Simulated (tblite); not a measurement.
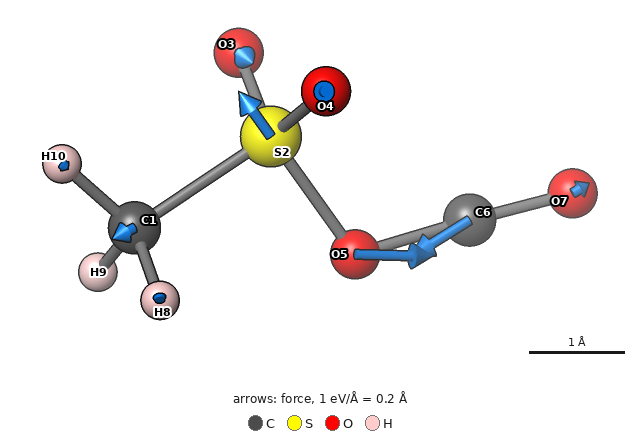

Starting geometry of C$_{2}$H$_{3}$O$_{4}$S (multiplicity 2) with the computed forces as blue arrows. Style: ball-and-stick. Shown at a tilt.

Method: GFN2-xTB geometry optimisation, gas phase in tblite 0.8.0. 

### Is this structure relaxed? If not, where do the atoms go?

It isn't relaxed: the largest force vector, on O5, is 4.43 eV/Å. The final displacements have little in common with the starting forces (cosine between the two patterns 0.18). The largest move after the best rigid fit is that of O5, 1.40 Å. Largest moves by element: O 1.40 Å, H 0.92 Å, C 0.77 Å, S 0.76 Å. Some distances before and after: S2–O5 1.632 → 2.692 Å, S2–C6 2.476 → 3.190 Å, O5–C6 1.323 → 1.147 Å, C1–S2 1.770 → 1.897 Å. Bonds break, among them: S2–O5 (1.63 → 2.69 Å). Among the angles between lasting bonds that change: O3–S2–O4 123.0° → 116.3°, C1–S2–O4 108.5° → 105.2°, C1–S2–O3 107.8° → 105.2°. Over 109 geometry steps the energy falls by 255.0 kJ/mol.

Cost: the GFN2-xTB geometry optimisation behind this (10 atoms in its input) took 0.8 s on one thread of Arm Neoverse N1, with a peak memory of 0.18 GiB. The host was shared with other jobs.
